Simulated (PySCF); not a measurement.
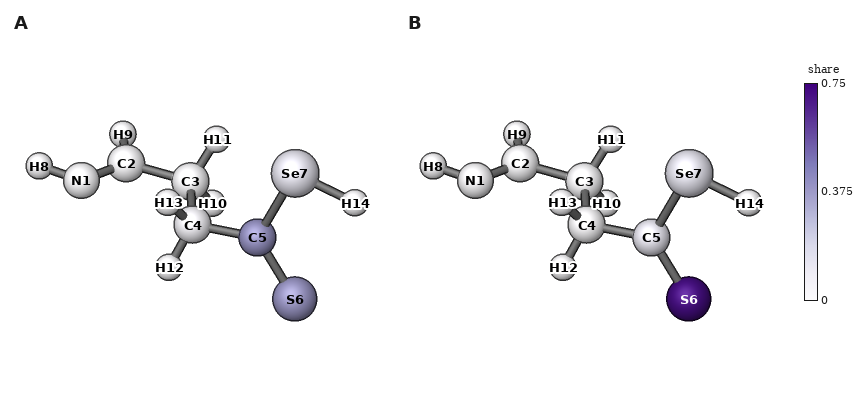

Each panel colours the atoms by their Löwdin share in one orbital (up to four of the largest shares; other atoms are shown as zero). Computed geometry: GFN2-xTB optimisation. No frequency run is at hand to confirm it as a minimum. Method: CAM-B3LYP/def2-SVPD (PySCF 2.14.0).

Question: The panels show the HOMO, LUMO, in some order. Which is which?

Answer: A: LUMO, −1.05 eV; C5 0.39, S6 0.38, Se7 0.12, C4 0.04
B: HOMO, −7.75 eV; S6 0.71, Se7 0.12, C5 0.11

The geometry is semi-empirical. Around Se such bond lengths and angles can be off by a tenth of an ångström or more and by several degrees, and values that hang on the shape move with them.

Time and hardware: the TDDFT CAM-B3LYP/def2-SVPD run behind this (14 atoms in its input) needed 1.8 min of wall time on one thread (processor not recorded).
